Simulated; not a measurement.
# The potential across Ta(110)

A slab of Ta(110) between vacuum on both sides (HSE06, 8 × 8 k-points in the plane). The curve is the electrostatic potential energy of an electron, averaged over planes parallel to the surface; zero is the Fermi level.

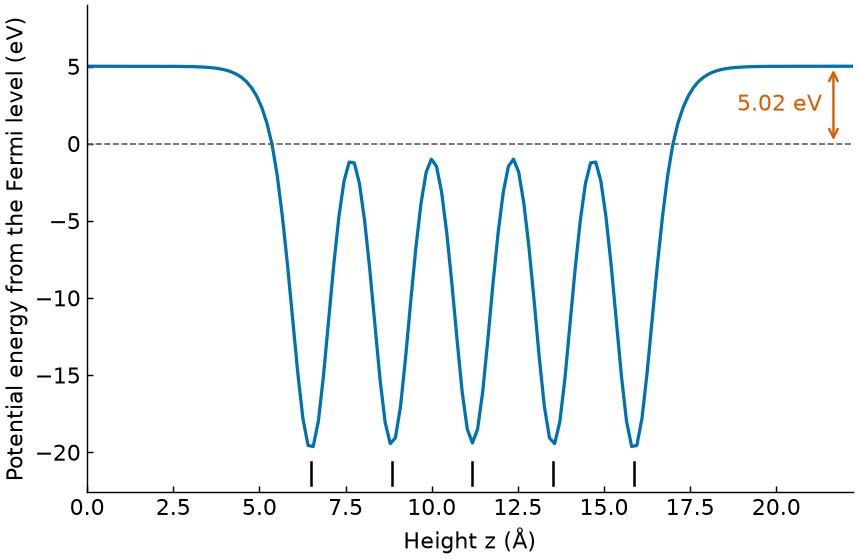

Away from the slab the potential is flat, and its height above the Fermi level is the work function: 5.02 eV on both faces. The ticks at the foot mark the five atomic layers, 9.4 Å from the first to the last. Near the atoms the curve depends on how their cores are smoothed; only its flat parts count here. With so few layers the work function can still change by about a tenth of an eV as the slab grows.

Unless a measurement is named, the values are calculated.

Cost of the run (SCF, HSE06, Ta, 5 atoms, k-mesh 8×8×1, cutoff 420 eV): 3.6 min of wall time on 2 threads of Arm Neoverse N1, shared host.
